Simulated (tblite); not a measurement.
**C₅H₁₄GaNO₂: geometry relaxation**

C₅H₁₄GaNO₂, computed with GFN2-xTB geometry optimisation, gas phase (tblite 0.8.0).

It belongs to a series of runs on one base structure; here: H on C replaced by CH2OCH3.

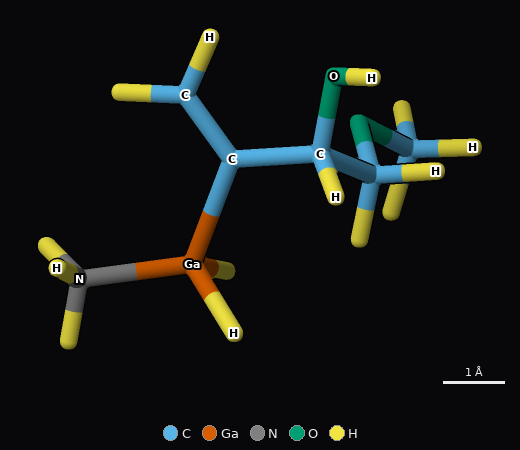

Figure 1. The starting structure (stick view, seen at a tilt). Sticks mark near contacts.

The input:
```
{"job": {"kind": "relax", "xc": "GFN2-xTB", "basis": "xTB"}, "charge": 0, "multiplicity": 1}
C      1.074300     1.633400     1.116400
C      0.757100     0.763900     0.181900
Ga     1.482200    -1.072100     0.090300
N      3.047900    -1.354200     1.073000
C     -0.209400     1.166000    -0.879100
O     -0.582800     2.473300    -0.626200
C     -1.385300     0.225800    -0.948800
O     -2.087200     0.200900     0.261600
C     -3.139600    -0.705700     0.079600
H      1.758200     1.437200     1.951600
H      0.637500     2.650400     1.132800
H      1.842900    -1.315100    -1.478700
H      0.273200    -2.057200     0.528600
H      2.904800    -1.400600     2.092500
H      3.429200    -2.283300     0.769700
H      3.768500    -0.655000     0.868000
H      0.274600     1.150300    -1.880900
H     -0.645500     2.980500    -1.462800
H     -2.044000     0.569600    -1.757000
H     -1.011100    -0.783300    -1.198400
H     -3.741900    -0.752800     1.013500
H     -3.728300    -0.334700    -0.797800
H     -2.680100    -1.691500    -0.119700
```

The first line tells a small driver script what to run in tblite; the rest is the geometry in Å.

Hardware: 1 CPU thread, shared host.

Run as:
```bash
OMP_NUM_THREADS=1 python <driver script> task.json out
```

Output:
```
step      E/eV     max force
  0    -816.03752    3.439
  1    -816.34039    2.338
  2    -816.54844    1.138
  3    -816.65544    0.692
  4    -816.70966    0.642
  5    -816.75768    0.518
  6    -816.79700    0.427
  7    -816.82754    0.407
  8    -816.85239    0.335
  9    -816.87002    0.303
 10    -816.88634    0.308
 11    -816.90147    0.304
 12    -816.91281    0.237
 13    -816.92033    0.225
 14    -816.92634    0.231
 15    -816.93247    0.195
 16    -816.93884    0.165
 17    -816.94449    0.200
 18    -816.94938    0.234
 19    -816.95473    0.229
 20    -816.96178    0.237
 21    -816.97142    0.331
 22    -816.98401    0.368
 23    -816.99818    0.287
 24    -817.01044    0.246
 25    -817.01895    0.193
 26    -817.02372    0.159
 27    -817.02577    0.293
 28    -817.02806    0.214
 29    -817.03083    0.138
 30    -817.03476    0.134
 31    -817.03865    0.149
 32    -817.04436    0.183
 33    -817.05027    0.193
 34    -817.05705    0.194
 35    -817.06365    0.171
 36    -817.06891    0.207
 37    -817.07285    0.233
 38    -817.07665    0.128
 39    -817.08005    0.113
 40    -817.08358    0.159
 41    -817.08589    0.143
 42    -817.09084    0.123
 43    -817.09579    0.161
 44    -817.10129    0.217
 45    -817.10717    0.231
 46    -817.11393    0.372
 47    -817.12269    0.259
 48    -817.13194    0.208
 49    -817.14558    0.477
 50    -817.15309    0.306
 51    -817.17099    0.428
 52    -817.19656    0.326
 53    -817.22162    0.441
 54    -817.23099    0.690
 55    -817.26359    0.320
 56    -817.28414    0.246
 57    -817.30515    0.255
 58    -817.31893    0.231
 59    -817.33097    0.352
 60    -817.34168    0.384
 61    -817.35212    0.353
 62    -817.36462    0.331
 63    -817.37671    0.201
 64    -817.38709    0.242
 65    -817.39630    0.296
 66    -817.40795    0.324
 67    -817.41621    0.236
 68    -817.42228    0.166
 69    -817.42833    0.201
 70    -817.43605    0.234
 71    -817.44320    0.175
 72    -817.44846    0.140
 73    -817.45279    0.144
 74    -817.45768    0.151
 75    -817.46322    0.154
 76    -817.46825    0.130
 77    -817.47194    0.133
 78    -817.47506    0.194
 79    -817.47830    0.177
 80    -817.48247    0.128
 81    -817.48575    0.135
 82    -817.48876    0.136
 83    -817.49248    0.163
 84    -817.49767    0.175
 85    -817.50278    0.152
 86    -817.50612    0.150
 87    -817.50800    0.115
 88    -817.50989    0.093
 89    -817.51164    0.074
 90    -817.51307    0.077
 91    -817.51469    0.085
 92    -817.51621    0.077
 93    -817.51777    0.080
 94    -817.51931    0.078
 95    -817.52075    0.080
 96    -817.52232    0.098
 97    -817.52399    0.112
 98    -817.52550    0.096
 99    -817.52692    0.081
100    -817.52850    0.113
101    -817.53045    0.123
102    -817.53247    0.143
103    -817.53463    0.133
104    -817.53684    0.174
105    -817.53998    0.174
106    -817.54426    0.214
107    -817.55321    0.317
108    -817.56196    0.368
109    -817.52331    1.728
110    -817.57855    0.290
111    -817.58808    0.293
112    -817.60309    1.066
113    -817.61779    0.291
114    -817.62529    0.312
115    -817.63118    1.060
116    -817.64646    0.269
117    -817.65464    0.241
118    -817.68112    0.669
119    -817.69327    0.234
120    -817.70570    0.220
121    -817.71686    0.719
122    -817.73111    0.260
123    -817.73882    0.198
124    -817.75064    0.374
125    -817.75518    0.183
126    -817.75852    0.159
127    -817.76413    0.119
128    -817.76600    0.121
129    -817.76922    0.112
130    -817.77101    0.102
131    -817.77270    0.091
132    -817.77412    0.085
133    -817.77575    0.101
134    -817.77736    0.104
135    -817.77883    0.107
136    -817.78011    0.078
137    -817.78129    0.092
138    -817.78241    0.088
139    -817.78343    0.080
140    -817.78436    0.070
141    -817.78514    0.085
142    -817.78592    0.075
143    -817.78669    0.073
144    -817.78749    0.076
145    -817.78838    0.066
146    -817.78933    0.063
147    -817.79016    0.052
148    -817.79077    0.042
149    -817.79119    0.048
150    -817.79149    0.049
151    -817.79169    0.033
152    -817.79184    0.036
153    -817.79200    0.042
154    -817.79218    0.044
155    -817.79245    0.040
156    -817.79281    0.037
157    -817.79327    0.040
158    -817.79388    0.053
159    -817.79482    0.072
160    -817.79644    0.092
161    -817.79903    0.107
162    -817.80202    0.109
163    -817.80462    0.079
164    -817.80628    0.085
165    -817.80684    0.083
166    -817.80758    0.053
167    -817.80817    0.092
168    -817.80917    0.132
169    -817.81036    0.153
170    -817.81218    0.149
171    -817.81439    0.114
172    -817.81662    0.082
173    -817.81852    0.064
174    -817.82015    0.067
175    -817.82111    0.114
176    -817.82022    0.211
177    -817.82277    0.068
178    -817.82335    0.049
179    -817.82541    0.117
180    -817.82635    0.128
181    -817.82807    0.172
182    -817.83144    0.111
183    -817.83466    0.111
184    -817.83507    0.276
185    -817.83669    0.396
186    -817.84162    0.100
187    -817.84346    0.085
188    -817.84608    0.117
189    -817.84964    0.131
190    -817.85192    0.125
191    -817.85485    0.140
192    -817.85604    0.212
193    -817.85833    0.210
194    -817.86029    0.124
195    -817.86265    0.101
196    -817.86510    0.158
197    -817.86688    0.130
198    -817.86939    0.161
199    -817.87184    0.198
200    -817.87488    0.170
201    -817.87917    0.150
202    -817.88152    0.146
203    -817.88391    0.181
204    -817.88615    0.105
205    -817.88813    0.151
206    -817.88976    0.115
207    -817.89094    0.141
208    -817.89210    0.123
209    -817.89337    0.108
210    -817.89424    0.159
211    -817.89501    0.064
212    -817.89561    0.048
213    -817.89635    0.058
214    -817.89709    0.080
215    -817.89862    0.096
216    -817.90012    0.082
217    -817.90159    0.107
218    -817.90289    0.133
219    -817.90455    0.160
220    -817.90631    0.183
221    -817.90821    0.207
222    -817.91006    0.189
223    -817.91281    0.150
224    -817.91619    0.187
225    -817.91822    0.248
226    -817.92262    0.131
227    -817.92508    0.077
228    -817.92767    0.104
229    -817.92954    0.119
230    -817.93249    0.114
231    -817.93487    0.101
232    -817.93746    0.155
233    -817.93949    0.135
234    -817.94254    0.160
235    -817.94485    0.119
236    -817.94704    0.115
237    -817.94808    0.084
238    -817.94956    0.094
239    -817.95109    0.078
240    -817.95234    0.074
241    -817.95356    0.079
242    -817.95483    0.101
243    -817.95620    0.110
244    -817.95758    0.070
245    -817.95845    0.077
246    -817.95935    0.073
247    -817.96024    0.076
248    -817.96104    0.058
249    -817.96153    0.058
250    -817.96198    0.036
251    -817.96221    0.038
252    -817.96236    0.031
253    -817.96246    0.024
254    -817.96255    0.025
255    -817.96266    0.023
256    -817.96276    0.024
257    -817.96285    0.023
258    -817.96291    0.020
259    -817.96298    0.017
260    -817.96306    0.019
261    -817.96317    0.022
262    -817.96327    0.025
263    -817.96337    0.021
264    -817.96346    0.017
265    -817.96354    0.015
266    -817.96362    0.018
267    -817.96368    0.018
268    -817.96375    0.016
269    -817.96380    0.017
270    -817.96385    0.013
271    -817.96389    0.011
272    -817.96392    0.010
```

Trajectory as extended XYZ (Å, eV, eV/Å), 5 of the 273 frames kept, from step=0 to step=272:
```
23
Properties=species:S:1:pos:R:3:forces:R:3 step=0 energy=-816.03752
C     1.0743    1.6334    1.1164    0.0850   1.5920   1.0420
C     0.7571    0.7639    0.1819    0.6750  -0.9260   0.1210
Ga    1.4822   -1.0721    0.0903   -2.8780   0.0320  -1.8830
N     3.0479   -1.3542    1.0730    1.6260  -1.1360   0.8180
C    -0.2094    1.1660   -0.8791    0.7620   0.4190  -0.5220
O    -0.5828    2.4733   -0.6262   -0.8150   1.7620  -0.7850
C    -1.3853    0.2258   -0.9488    0.0290   0.1300   0.0820
O    -2.0872    0.2009    0.2616    0.0970  -0.1480  -0.2070
C    -3.1396   -0.7057    0.0796   -0.2740   0.0810   0.3870
H     1.7582    1.4372    1.9516   -0.1520  -0.1620  -0.3660
H     0.6375    2.6504    1.1328    0.3100  -0.6730   0.0950
H     1.8429   -1.3151   -1.4787    0.1570  -0.2270   0.5720
H     0.2732   -2.0572    0.5286    0.8400  -0.0910   0.0110
H     2.9048   -1.4006    2.0925    0.1120   0.0810  -0.2270
H     3.4292   -2.2833    0.7697   -0.2170   0.7110   0.3130
H     3.7685   -0.6550    0.8680   -0.0270  -0.0040   0.0850
H     0.2746    1.1503   -1.8809    0.1700  -0.4650   0.2320
H    -0.6455    2.9805   -1.4628   -0.1400  -0.4000   0.6320
H    -2.0440    0.5696   -1.7570   -0.2210  -0.0330  -0.1560
H    -1.0111   -0.7833   -1.1984    0.1290  -0.0880  -0.0690
H    -3.7419   -0.7528    1.0135    0.3290   0.1390  -0.6990
H    -3.7283   -0.3347   -0.7978   -0.0620  -0.6370   0.6210
H    -2.6801   -1.6915   -0.1197   -0.5350   0.0440  -0.0970
23
Properties=species:S:1:pos:R:3:forces:R:3 step=68 energy=-817.42228
C     1.1905    1.7177    1.1027    0.0610  -0.0490  -0.0710
C     0.7727    0.8584    0.1790   -0.0890   0.0170  -0.0670
Ga    0.6874   -1.1351    0.2797   -0.0460   0.0050   0.0440
N     2.7346   -1.3239    1.0933   -0.0010  -0.0550   0.0120
C    -0.0354    1.3893   -0.9925   -0.0490   0.0790  -0.0320
O    -0.5138    2.7002   -0.7409   -0.0980   0.0650  -0.0040
C    -1.1453    0.3687   -1.3479    0.0140  -0.0070  -0.0120
O    -1.3356   -0.5140   -0.2517   -0.0400   0.0960   0.0560
C    -2.6311   -1.0179   -0.0217   -0.0500  -0.0340  -0.0510
H     1.7561    1.3668    1.9562    0.0180   0.0980   0.0260
H     0.9990    2.7807    1.0305    0.0650  -0.0620   0.0830
H     0.8630   -1.9391   -1.0386    0.0600   0.0220   0.1530
H     0.0927   -1.8735    1.4882    0.0170  -0.0620   0.0150
H     2.6764   -1.1269    2.0910    0.0020   0.0380  -0.0410
H     3.1719   -2.2351    0.9840    0.0200  -0.0030  -0.0360
H     3.3291   -0.6166    0.6658    0.0170  -0.0450   0.0070
H     0.6417    1.4663   -1.8632   -0.0380  -0.0580  -0.0010
H    -1.4408    2.7908   -0.9764   -0.0170  -0.1100  -0.0410
H    -2.0927    0.8704   -1.5966    0.0830   0.0400   0.0710
H    -0.8275   -0.2171   -2.2205   -0.0250  -0.0060  -0.0530
H    -2.6168   -1.3926    1.0014   -0.0380  -0.0580  -0.0090
H    -3.3905   -0.2341   -0.1115    0.0620   0.0800   0.0350
H    -2.8901   -1.8376   -0.7001    0.0720   0.0080  -0.0840
23
Properties=species:S:1:pos:R:3:forces:R:3 step=136 energy=-817.78011
C     1.5030    1.8649    0.7555   -0.0170  -0.0400   0.0220
C     0.7635    0.9609    0.1162   -0.0230   0.0340   0.0110
Ga    0.5140   -0.9884    0.5353   -0.0040   0.0250   0.0290
N     2.5855   -1.3506    1.2428   -0.0730   0.0150  -0.0220
C    -0.1448    1.4697   -0.9908   -0.0020  -0.0210  -0.0110
O    -0.6625    2.7657   -0.7682    0.0160  -0.0340  -0.0240
C    -1.2929    0.4691   -1.2654    0.0190   0.0020  -0.0360
O    -1.4748   -0.3923   -0.1526   -0.0120   0.0340  -0.0640
C    -2.5277   -1.3116   -0.3376   -0.0080   0.0210  -0.0020
H     2.1639    1.5861    1.5641    0.0340  -0.0090   0.0050
H     1.4846    2.9200    0.5047    0.0040  -0.0270   0.0030
H     0.6321   -2.0254   -0.6014    0.0500  -0.0180  -0.0240
H    -0.0799   -1.5097    1.8545   -0.0130   0.0420  -0.0050
H     2.7501   -0.8728    2.1259    0.0230  -0.0210  -0.0120
H     2.7570   -2.3446    1.3773   -0.0070   0.0310   0.0170
H     3.2540   -1.0015    0.5604    0.0230   0.0110   0.0020
H     0.4487    1.5626   -1.9109   -0.0570   0.0320   0.0070
H    -1.0116    2.8013    0.1305    0.0220  -0.0310   0.0320
H    -2.2169    1.0355   -1.4558    0.0110  -0.0330   0.0320
H    -1.0660   -0.1345   -2.1548    0.0210  -0.0120  -0.0140
H    -2.5453   -1.9426    0.5505   -0.0190  -0.0020  -0.0010
H    -3.4801   -0.7796   -0.4478   -0.0020  -0.0110   0.0350
H    -2.3587   -1.9366   -1.2224    0.0120   0.0130   0.0180
23
Properties=species:S:1:pos:R:3:forces:R:3 step=204 energy=-817.88615
C     1.9988    1.6833   -0.1089    0.0050  -0.0360   0.0090
C     0.8578    0.9991   -0.0923    0.0320   0.0280   0.0010
Ga    0.4200   -0.8029    0.6853    0.0280   0.0140  -0.0110
N     2.3922   -1.2103    1.5930   -0.0550  -0.0400   0.0090
C    -0.3836    1.6604   -0.6590   -0.0150  -0.0140   0.0400
O    -1.1138    2.2689    0.3855    0.0370  -0.0440   0.0420
C    -1.2586    0.5906   -1.3272    0.0190  -0.0360   0.0370
O    -1.5054   -0.3718   -0.3148    0.0570   0.0430  -0.0130
C    -2.4458   -1.3598   -0.6576    0.0380   0.0200   0.0220
H     2.9080    1.3009    0.3427   -0.0730   0.0020  -0.0690
H     2.0828    2.6648   -0.5630   -0.0010  -0.0220   0.0110
H     0.5747   -2.0912   -0.1558   -0.0110   0.0060  -0.0050
H    -0.3306   -0.9277    2.0205   -0.0190  -0.0380   0.0390
H     2.7021   -0.5491    2.3006    0.0060   0.0140  -0.0030
H     2.3460   -2.1355    2.0172    0.0170   0.0530   0.0000
H     3.0888   -1.2440    0.8518    0.0170   0.0220   0.0170
H    -0.1616    2.4574   -1.3774    0.0320   0.0230  -0.0100
H    -1.1792    1.6060    1.0920   -0.0120   0.0730  -0.0580
H    -2.2110    1.0215   -1.6661    0.0340  -0.0030   0.0100
H    -0.7282    0.1363   -2.1766   -0.0430   0.0260   0.0060
H    -2.5835   -1.9700    0.2325    0.0120  -0.0770   0.0450
H    -3.3940   -0.8948   -0.9373   -0.0920   0.0270  -0.0420
H    -2.0807   -1.9863   -1.4753   -0.0150  -0.0420  -0.0770
23
Properties=species:S:1:pos:R:3:forces:R:3 step=272 energy=-817.96392
C     2.0552    1.3423   -0.6241    0.0030   0.0050   0.0060
C     0.8947    0.8704   -0.1853   -0.0070   0.0050  -0.0050
Ga    0.4122   -0.8474    0.7448   -0.0020  -0.0080  -0.0020
N     2.2902   -0.9644    1.9125    0.0050   0.0030  -0.0020
C    -0.3711    1.6578   -0.4378   -0.0030   0.0040  -0.0010
O    -0.9348    2.0669    0.7872   -0.0050  -0.0050   0.0030
C    -1.3607    0.7539   -1.1910   -0.0030  -0.0040   0.0040
O    -1.3695   -0.4947   -0.5183   -0.0020   0.0000   0.0000
C    -2.3554   -1.3927   -0.9700    0.0040  -0.0050   0.0030
H     2.9845    0.8149   -0.4519    0.0010   0.0010  -0.0040
H     2.1418    2.2730   -1.1741   -0.0010  -0.0080  -0.0010
H     0.6489   -2.2280    0.1036    0.0020   0.0040   0.0000
H    -0.4643   -0.8511    2.0250    0.0030  -0.0010  -0.0010
H     2.4265   -0.1170    2.4601   -0.0010  -0.0050   0.0000
H     2.3103   -1.7605    2.5453   -0.0050   0.0030  -0.0010
H     3.0759   -1.0510    1.2716   -0.0010  -0.0030   0.0060
H    -0.2075    2.5758   -1.0166    0.0060  -0.0010  -0.0050
H    -0.9553    1.2787    1.3538    0.0010   0.0020  -0.0030
H    -2.3659    1.1969   -1.1632    0.0000   0.0050  -0.0020
H    -1.0471    0.6222   -2.2352    0.0000   0.0010   0.0040
H    -2.2311   -2.3053   -0.3870    0.0030   0.0060  -0.0060
H    -3.3575   -0.9800   -0.8044    0.0030  -0.0010   0.0020
H    -2.2249   -1.6152   -2.0349   -0.0010   0.0020   0.0060
```

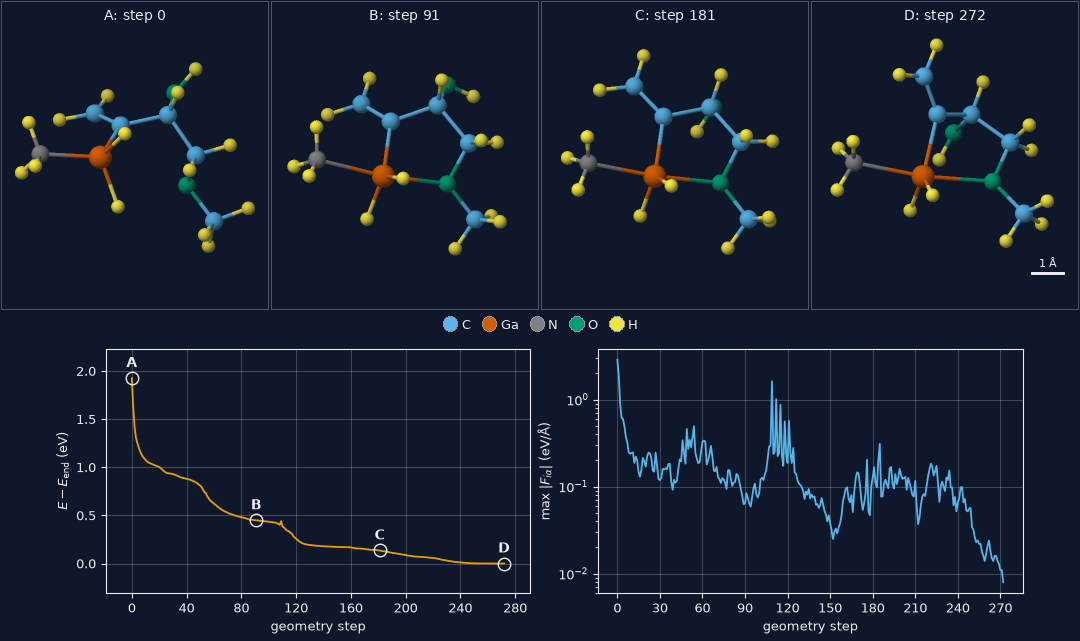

Figure 2. Frames of the relaxation (ball-and-stick view, seen at a tilt) above the curves, on which the letters mark them (steps are counted from 0).

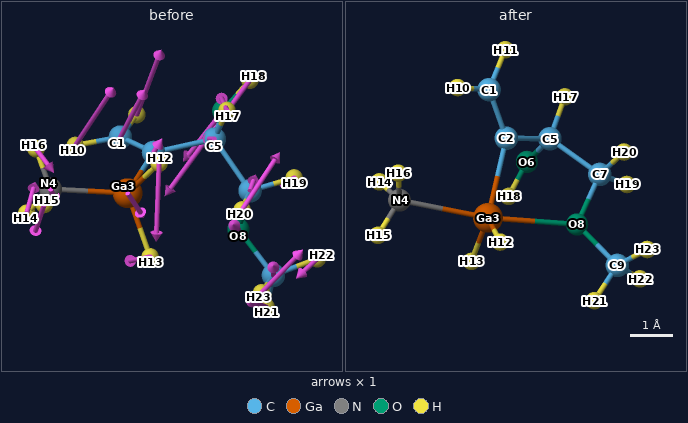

Figure 3. Before (left) and after (right) the relaxation, at one scale (ball-and-stick view, seen at a tilt). The pink arrows give the displacements, at true length. H18 moves most after the best rigid fit: 3.50 Å. Largest moves by element: H 3.50 Å, C 2.13 Å, O 1.73 Å, Ga 1.13 Å, N 0.76 Å. Among the contacts that change: Ga3–O8 3.793 → 2.212 Å, Ga3–N4 1.870 → 2.215 Å, Ga3–H12 1.628 → 1.541 Å, Ga3–H13 1.620 → 1.552 Å. Among the angles that change: N4–Ga3–H13 113.0° → 92.5°, C2–Ga3–N4 115.0° → 94.9°, C2–Ga3–H12 105.3° → 122.4°. After 272 geometry steps the energy has fallen by 1.926 eV. Largest force component: 2.9 eV/Å at the start, 0.008 eV/Å at the end. (Atoms are counted from 1 in the order of the input.)

Results in brief:

| quantity | value |
| --- | --- |
| outcome | converged |
| total energy | −817.9639 eV |
| wall time | 9.2 s |
| peak memory | 0.18 GiB |

Hardware: one thread of Intel Xeon at 2.5 GHz. The machine was shared with other jobs.
